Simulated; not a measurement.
A series of calculations on K₇AgMg₈F₂₄

Part 1: Relaxation

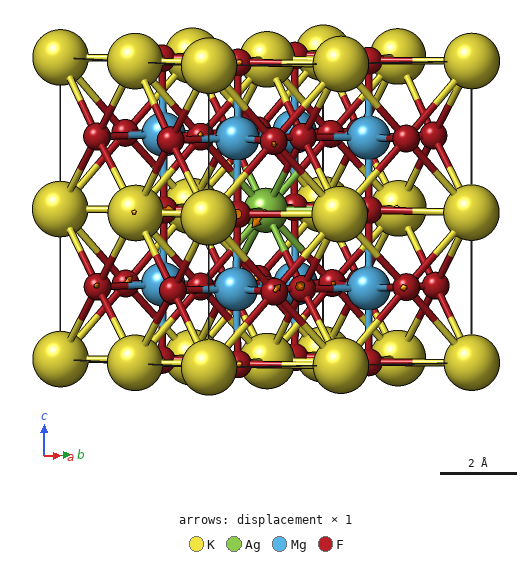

A relaxation of a defect cell of composition K$_{7}$AgMg$_{8}$F$_{24}$ (cell charge +1). The starting structure is drawn; orange arrows show the displacements, at their true length.

A ball-and-stick model of the cell of the calculation (origin shifted), seen from a free direction.

Method: DFT, PBEsol, PAW, plane waves. Settings: plane-wave cutoff 420 eV; k-point mesh 1 × 1 × 1; mesh shifted by (0.25, 0.25, 0.25); collinear spin; atoms relaxed in a fixed cell; force threshold 0.03 eV/Å; at most 80 steps.

Q: Atoms of which element are displaced furthest, and by how much?

A: Silver: up to 0.64 Å, against 0.40 Å for fluorine.

Q: What did the optimiser do to the structure, and how much energy did it gain?

A: The energy falls by 0.711 eV per cell of the calculation in 12 accepted moves (13 points after the start). The largest force component goes from 0.66 to 0.022 eV/Å. The line search rejected the trial step at point 10 of the run, counted from 0. The largest move is that of the Ag atom, 0.64 Å along [0 −1 −1]. By element the largest moves are Ag 0.64 Å, F 0.40 Å, K 0.14 Å, Mg 0.08 Å. The lattice vectors keep their values. Some distances before and after: Ag–F 2.811 → 3.512 Å, Ag–F 2.863 → 2.206 Å, Ag–F 2.837 → 2.217 Å, Ag–F 2.812 → 2.210 Å. Bond angles that change, for instance: Mg–F–Mg 178.1° → 157.9°, Mg–F–Mg 179.2° → 159.4°, Mg–F–Mg 177.8° → 159.1°. The run took 76 s on 1 × NVIDIA H100 80GB HBM3 with 2 threads of AMD EPYC 7R13 Processor, peak memory 1.3 GiB.

Limits of the set-up: the periodic images lie only 8.0 Å apart, so the values are limited by the cell's size; the cell is charged, on a uniform background, and energies carry no finite-size correction.

Part 2: Relaxation

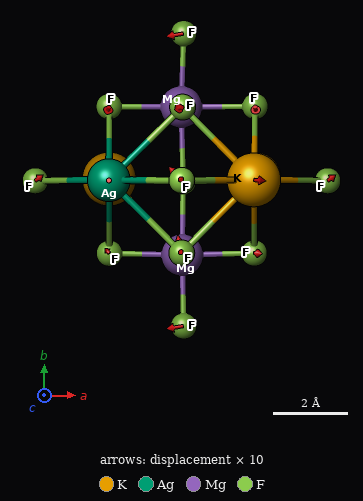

This is a relaxation of a defect cell of composition K₇AgMg₈F₂₄. The starting structure is drawn; red arrows show the displacements, magnified 10 times.

Style: ball-and-stick. Shown: the atoms within 4.2 Å of the atom that moves most (axes of the cell of the calculation), along the c axis.

Theory: DFT, PBEsol, PAW, plane waves.

Input
```yaml
crystal:
  lattice:
    - [7.982544, 0.000000, 0.000000]
    - [0.000000, 7.982544, 0.000000]
    - [0.000000, 0.000000, 7.982544]
  atoms:
    - { symbol: K, position: [0.998694, 0.000789, 0.002290] }
    - { symbol: K, position: [0.000819, 0.998234, 0.499799] }
    - { symbol: K, position: [0.997463, 0.503374, 0.000013] }
    - { symbol: K, position: [0.995065, 0.500252, 0.501998] }
    - { symbol: K, position: [0.500421, 0.001059, 0.003731] }
    - { symbol: K, position: [0.502267, 0.002288, 0.500306] }
    - { symbol: K, position: [0.500477, 0.503124, 0.001837] }
    - { symbol: Ag, position: [0.499300, 0.499298, 0.501483] }
    - { symbol: Mg, position: [0.248421, 0.249898, 0.252796] }
    - { symbol: Mg, position: [0.246283, 0.252890, 0.750160] }
    - { symbol: Mg, position: [0.250857, 0.752863, 0.248420] }
    - { symbol: Mg, position: [0.252088, 0.748203, 0.752098] }
    - { symbol: Mg, position: [0.750341, 0.243404, 0.251222] }
    - { symbol: Mg, position: [0.750406, 0.248817, 0.751086] }
    - { symbol: Mg, position: [0.747097, 0.749881, 0.246097] }
    - { symbol: Mg, position: [0.744476, 0.751514, 0.745018] }
    - { symbol: F, position: [0.246841, 0.245671, 0.002390] }
    - { symbol: F, position: [0.251567, 0.251159, 0.499582] }
    - { symbol: F, position: [0.253134, 0.748196, 0.003677] }
    - { symbol: F, position: [0.249371, 0.749110, 0.500819] }
    - { symbol: F, position: [0.746638, 0.253855, 0.001894] }
    - { symbol: F, position: [0.748730, 0.250484, 0.499197] }
    - { symbol: F, position: [0.750778, 0.748782, 0.000486] }
    - { symbol: F, position: [0.751576, 0.749180, 0.505110] }
    - { symbol: F, position: [0.996583, 0.250219, 0.248941] }
    - { symbol: F, position: [0.997275, 0.247596, 0.748307] }
    - { symbol: F, position: [0.999265, 0.751721, 0.256660] }
    - { symbol: F, position: [0.001958, 0.749120, 0.749207] }
    - { symbol: F, position: [0.501238, 0.249261, 0.252744] }
    - { symbol: F, position: [0.505417, 0.247231, 0.749637] }
    - { symbol: F, position: [0.500317, 0.751058, 0.256598] }
    - { symbol: F, position: [0.495880, 0.747801, 0.750908] }
    - { symbol: F, position: [0.248218, 0.000822, 0.248791] }
    - { symbol: F, position: [0.247810, 0.998775, 0.746820] }
    - { symbol: F, position: [0.247827, 0.497312, 0.250295] }
    - { symbol: F, position: [0.252115, 0.499988, 0.750263] }
    - { symbol: F, position: [0.755364, 0.000788, 0.251057] }
    - { symbol: F, position: [0.748398, 0.996124, 0.748676] }
    - { symbol: F, position: [0.753485, 0.494239, 0.248449] }
    - { symbol: F, position: [0.748731, 0.498674, 0.751633] }
  symmetry: { detect: false }
kpoints:
  mp_grid: { grid: [1, 1, 1], shift: [0.25, 0.25, 0.25] }
hamiltonian:
  xc: pbesol
scf:
  occupations: { method: fermi_dirac, width: 0.01 }
relax:
  f_tol: 0.03
  max_steps: 80
  escape_saddle: false
  adjacent_minimum: "off"
output:
  forces: true
  eigenvalues: true
  populations: true
```

Run as
```bash
dft run in.yaml --threads 2 --pin off --max-ram 20900MiB --runs-dir r --events-out ev --progress --plain --backend cuda --devices 0, --max-vram 18GiB
```

Describe the change and its energy.

Answer. Over 2 accepted moves (3 points after the start) the energy falls by 0.185 eV per cell of the calculation. The largest force component goes from 0.68 to 0.012 eV/Å. 1 step only repeated the SCF at the same geometry. The atom that moves furthest is F39 (0.066 Å along [−3 3 2]). Largest moves by element: F 0.066 Å, Mg 0.059 Å, K 0.037 Å, Ag 0.013 Å. The cell doesn't change. Near-neighbour distances that change, for instance: Mg15–F24 2.068 → 1.988 Å, Mg13–F37 1.937 → 2.003 Å, Ag8–F39 2.863 → 2.804 Å, K3–F39 2.781 → 2.836 Å. Among the angles between lasting bonds that change: F27–Mg15–F31 175.1° → 179.9°, F37–Mg15–F39 176.3° → 180.0°, F24–Mg15–F27 86.6° → 90.1°. The run took 4.7 s on 1 × NVIDIA H100 80GB HBM3 with 2 threads of AMD EPYC 7R13 Processor, peak memory 1.4 GiB.

Limits of the set-up: the periodic images lie only 8.0 Å apart, so the values are limited by the cell's size.

Part 3: Defect

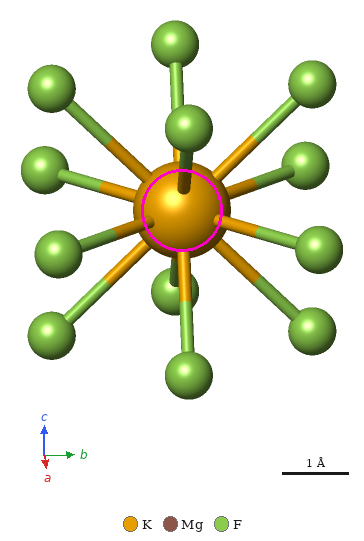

Perfect KMgF$_{3}$. A ball-and-stick model of the atoms within 3.3 Å of one point, seen from a free direction.

Method: DFT, PBEsol, PAW, plane waves. (plane-wave cutoff 420 eV; k-point mesh 1 × 1 × 1; mesh shifted by (0.25, 0.25, 0.25); collinear spin) Fermi-Dirac smearing of 0.01 eV. A uniform background neutralises the charged cell. The axes drawn are those of the host's conventional cell.

A potassium atom is replaced by silver at the ringed place, in charge state +1. The supercell has 40 sites, and the atoms are relaxed at the host's cell.

How do the neighbours respond?

In the host the K atom has 12 F at 2.82 Å; the Ag atom ends with 5 F at 2.20 to 2.45 Å. Of the host's atoms, a fluorine atom moves furthest from its site, by 0.38 Å. The Ag atom itself moves about 0.65 Å from where it was put, the exact value depending on how a shift of the host is counted. The cell's net moment is 1.00 μB.

The relaxed defect, seen from the same direction:

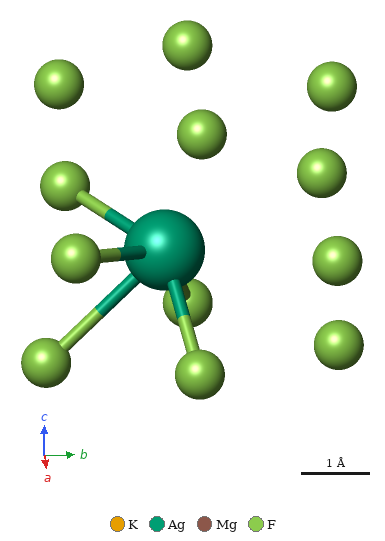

Limits of the set-up: the periodic images lie only 8.0 Å apart, so the values are limited by the cell's size; the cell is charged, on a uniform background, and energies carry no finite-size correction.

Part 4: Defect

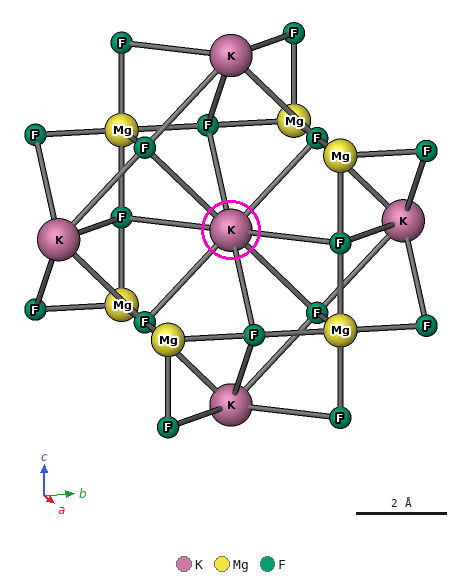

Perfect KMgF3. A ball-and-stick model of the atoms within 5.4 Å of one point, in a slice 4.2 Å thick across the line of sight, seen slightly off an axis.

Level of theory: DFT, PBEsol, PAW, plane waves. (plane-wave cutoff 420 eV; k-point mesh 1 × 1 × 1; mesh shifted by (0.25, 0.25, 0.25); no spin polarisation) Fermi-Dirac smearing of 0.01 eV. The axes drawn are those of the host's conventional cell.

A potassium atom is replaced by silver at the ringed place, in charge state 0. The supercell has 40 sites, and the atoms are relaxed at the host's cell.

### Predict the relaxed surroundings of the defect.

In the host the K atom has 12 F at 2.82 Å; the Ag atom ends with 12 F at 2.80 to 2.82 Å.

The relaxed defect, seen from the same direction:

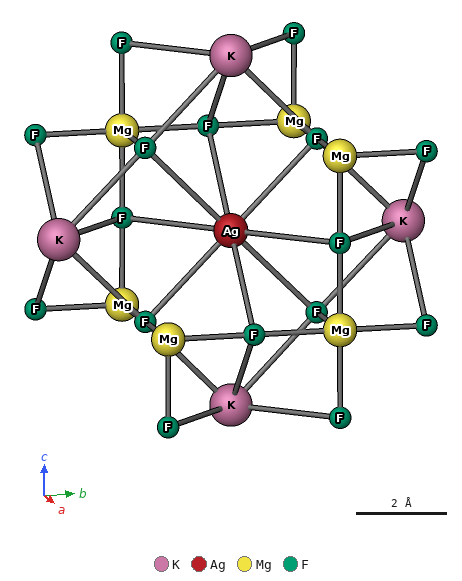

Limits of the set-up: the periodic images lie only 8.0 Å apart, so the values are limited by the cell's size.
